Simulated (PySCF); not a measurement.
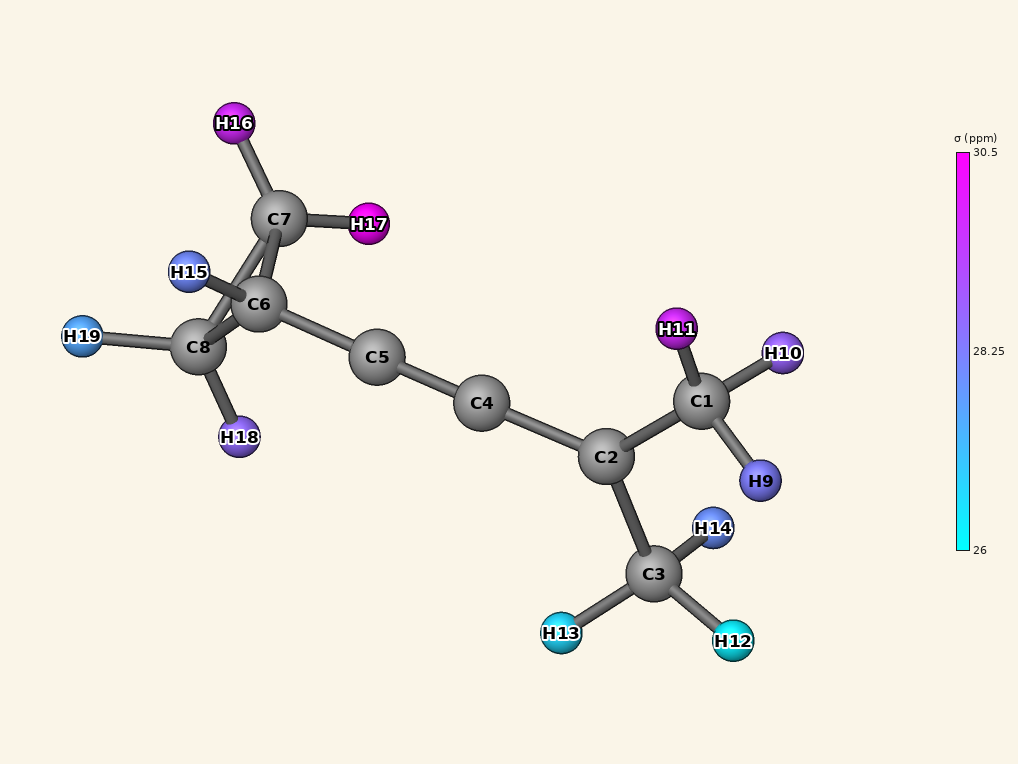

Atoms are coloured by their isotropic NMR shieldings (H only, the others grey). The species has charge +1 and is a spin singlet. Geometry: a frame of a GFN2-xTB molecular-dynamics simulation, not a minimum. Level of theory: GIAO PBE0/pcSseg-1 NMR shielding, non-relativistic, gas phase (PySCF 2.14.0).

### Which H atom is the most shielded (lowest chemical shift)?

H17 (30.44 ppm).

### Which H atom is the least shielded (highest chemical shift)?

H12 (26.27 ppm).

### How wide is the range of H shifts?

4.17 ppm.

List the isotropic NMR shieldings of the H atoms.

```csv
atom,σ (ppm)
H9,28.27
H10,28.72
H11,29.75
H12,26.27
H13,26.66
H14,27.93
H15,28.03
H16,29.76
H17,30.44
H18,28.60
H19,27.53
```

Time and hardware: the PBE0/pcSseg-1 NMR shielding run behind this (19 atoms in its input) needed 72 s of wall time on one thread (processor not recorded).
